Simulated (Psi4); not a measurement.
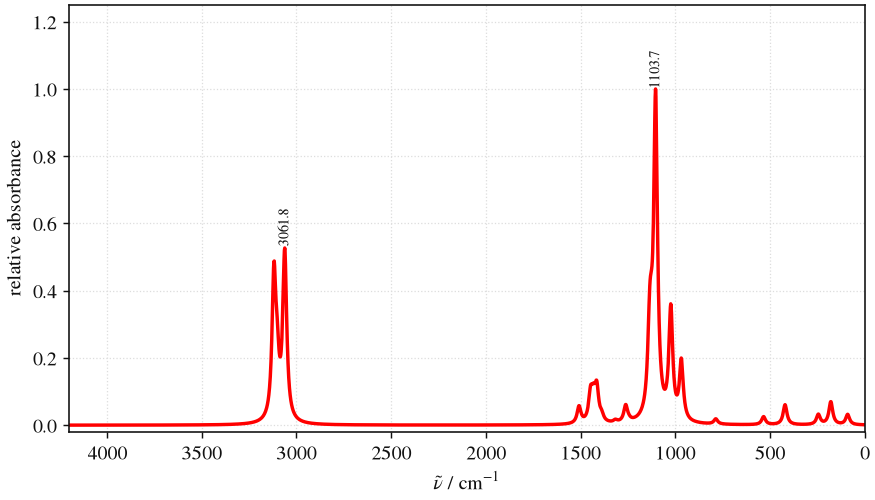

Unscaled harmonic wavenumbers and double-harmonic intensities, PBE0/def2-TZVP (dispersion D4), Psi4, at a geometry relaxed at this level, isolated molecule. Modes within 2 cm⁻¹ of each other count as one line, with their intensities summed. Lorentzian lines of 24 cm⁻¹ full width. Close modes add up in the curve.

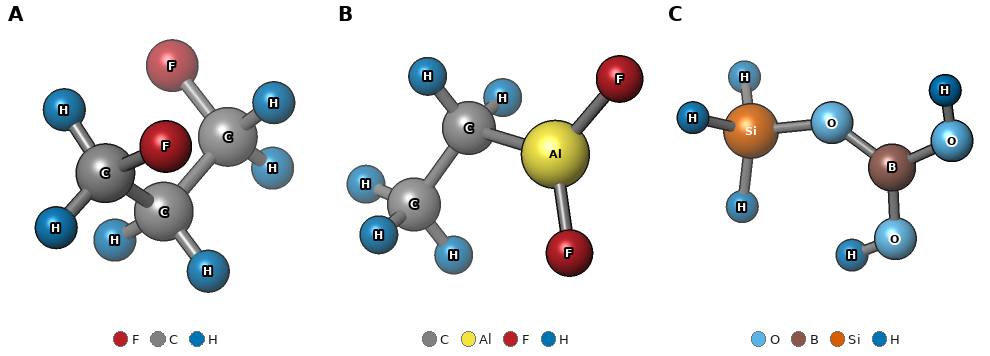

**Whose IR spectrum is this? The candidates are drawn in the second picture.**

Structure A, C₃H₆F₂, SMILES FCCCF. It has its most intense lines at 1103.7, 3061.8 and 1023.5 cm⁻¹.

Caveats: one conformer of a flexible molecule.
